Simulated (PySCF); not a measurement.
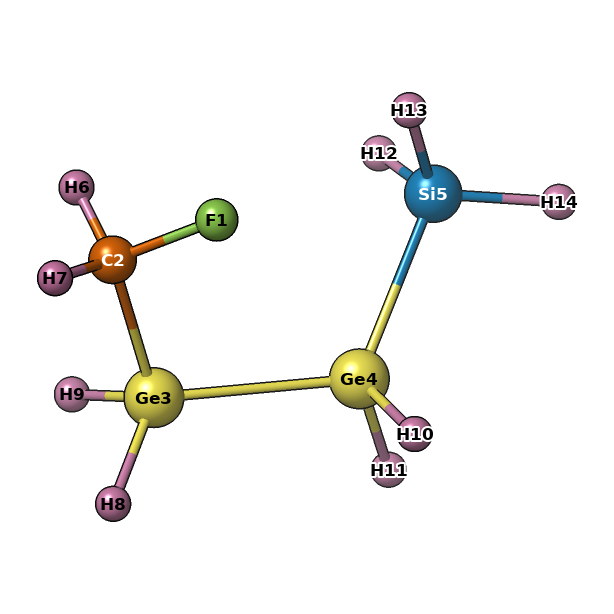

The geometry was computed by an optimisation with GFN2-xTB. No frequency run is at hand to confirm it as a minimum. Electric field gradients from the ground-state density, B3LYP/pcJ-1 (pcSseg-1 on Ge) (PySCF 2.14.0), non-relativistic apart from any core potentials.

Give the largest field-gradient component, the quadrupole coupling constant and the asymmetry for 73Ge at Ge3 (Q = −196 mb), 73Ge at Ge4 (Q = −196 mb), 2H at H6 (Q = 2.86 mb), 2H at H7 (Q = 2.86 mb), 2H at H8 (Q = 2.86 mb), 2H at H9 (Q = 2.86 mb).

```tsv
atom	V_zz (a.u.)	e²qQ/h (MHz)	η
Ge3	0.462	−21.3	0.22
Ge4	0.480	−22.1	0.64
H6	0.288	0.194	0.10
H7	0.291	0.196	0.10
H8	0.150	0.101	0.02
H9	0.149	0.100	0.01
```

The geometry is semi-empirical. Around Ge, Si such bond lengths and angles can be off by a tenth of an ångström or more and by several degrees, and values that hang on the shape move with them.

Cost: the PySCF run behind this (14 atoms in its input) needed 2 min on one thread of Arm Neoverse V1, with a peak memory of 1.2 GiB. The host was shared with other jobs, which can slow a run.
